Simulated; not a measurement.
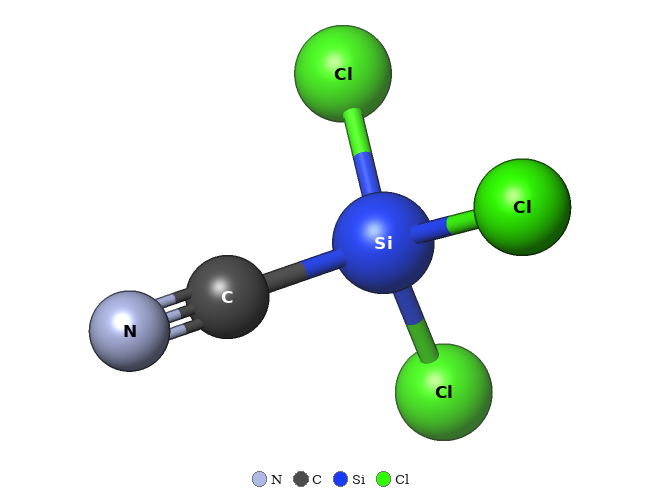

The picture shows the input geometry.

The calculation was set up as follows.

```yaml
crystal:
  periodic: [false, false, false]
  atoms:
    - {symbol: N, position_ang: [1.846652, -1.377243, 0.973805]}
    - {symbol: C, position_ang: [0.997199, -0.746052, 0.520738]}
    - {symbol: Si, position_ang: [-0.355216, 0.258463, -0.200935]}
    - {symbol: Cl, position_ang: [-1.737887, -1.001747, -0.947543]}
    - {symbol: Cl, position_ang: [0.429857, 1.406866, -1.657698]}
    - {symbol: Cl, position_ang: [-1.138504, 1.395812, 1.265432]}
basis:
  gaussian: {orbitals: "6-31G*"}
hamiltonian: {xc: {name: r2SCAN}, dispersion: d4}
md: {timestep: 0.5 fs, n_steps: 50, ensemble: nve, temperature: 700, initial_velocities: maxwell_boltzmann, seed: 703}
```

It was started with:

```sh
dft run in.yaml --threads 4 --pin off --events-out ev --progress --plain --max-ram 10444MiB
```

Result (its end):

```
mean field -47969.62533197 eV, -1762.8512159700 hartree, gradient 1.5e-5 eV, S^2 0.000000; 1 other end points of the search recorded, 0 dependent functions left out
the calculation of the forces begins
reference -47969.62534027 eV, -1762.8512162751 hartree; 39, 39 occupied and 67, 67 virtual orbitals, 1214 factors
md step    50: t =    25.00 fs  T =   430.7 K  F+E_penalty+E_count = -47969.68941522 eV  E_kin = 0.222708 eV  conserved = -47969.46670696 eV  (30 SCF iters)
Total energy: -47969.68942352 eV, -1762.8535712909 hartree
Atom 0 at     1.896335    -1.301567     0.928099 Å, force     0.978571    -0.634747     0.364000 eV/Å
Atom 1 at     1.012389    -0.740782     0.434082 Å, force    -1.343466     0.599802     0.110575 eV/Å
Atom 2 at    -0.426070     0.244195    -0.155025 Å, force     0.391408     0.124877    -0.427088 eV/Å
Atom 3 at    -1.752735    -1.060826    -1.043709 Å, force     0.162989     0.519559     0.585804 eV/Å
Atom 4 at     0.463658     1.349488    -1.631110 Å, force    -0.308117     0.175711     0.054038 eV/Å
Atom 5 at    -1.126102     1.491886     1.346058 Å, force     0.118614    -0.785202    -0.687329 eV/Å
Dipole moment:    -0.393064     0.188739    -0.085208 e Å
```

The run converged.

Run time: the run behind this (6 atoms in its input) took 68 s of wall time on 4 threads of Intel Xeon 6975P-C. The host was shared, and the program was a development build.
